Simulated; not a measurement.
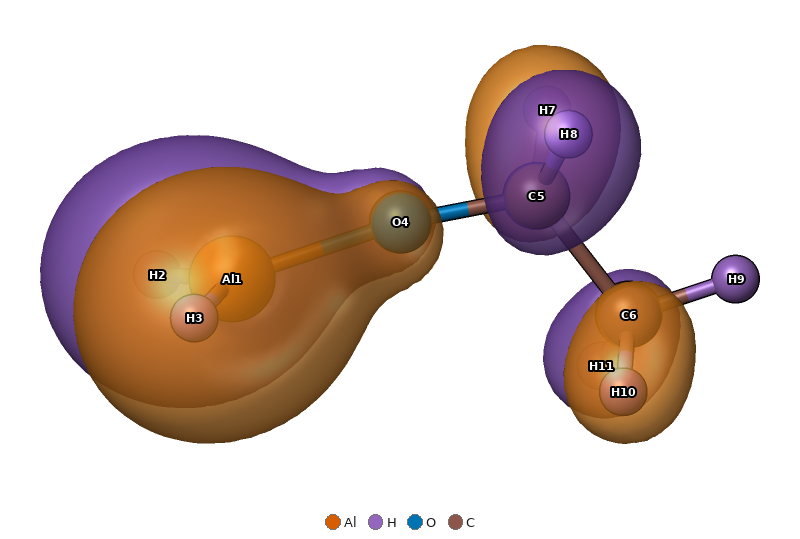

Figure 1: C$_{2}$H$_{7}$AlO (AlH2(OEt)) (charge +1, doublet). One frontier orbital at ±0.08 Å⁻³ᐟ² (orange and purple are the two phases), seen across its widest extent.

Geometry: PBE-D4/def2-SVP.

The calculation used UKS PBE0-D4/def2-TZVP.

| atom | x (Å) | y (Å) | z (Å) |
| --- | --- | --- | --- |
| Al | 1.1283 | 1.8380 | -1.0666 |
| H | 2.6557 | 1.4790 | -1.3455 |
| H | 0.0842 | 2.9486 | -1.5315 |
| O | 0.4123 | 0.7298 | 0.0852 |
| C | -0.1931 | -0.2355 | 0.8345 |
| C | -0.8080 | -1.3952 | 0.1059 |
| H | 0.5501 | -0.5508 | 1.6353 |
| H | -0.9171 | 0.2909 | 1.5354 |
| H | -1.2622 | -2.0986 | 0.8303 |
| H | -1.6015 | -1.0573 | -0.5955 |
| H | -0.0487 | -1.9490 | -0.4877 |

Question: Which orbital is it: HOMO (β) or LUMO (β)?

Answer: The HOMO (β), at −13.87 eV. It lies mainly on Al1 (about 30 %), H2 (about 25 %) and H3 (about 25 %).

The PBE0-D4/def2-TZVP single point behind this (11 atoms in its input) took 4.1 s of wall time on 2 threads of AMD EPYC 7R13. Launch command: `dft run in.yaml --threads 2 --pin off --events-out ev --progress --plain --max-ram 31744MiB --backend cpu`. The host was shared, and the program was a development build.
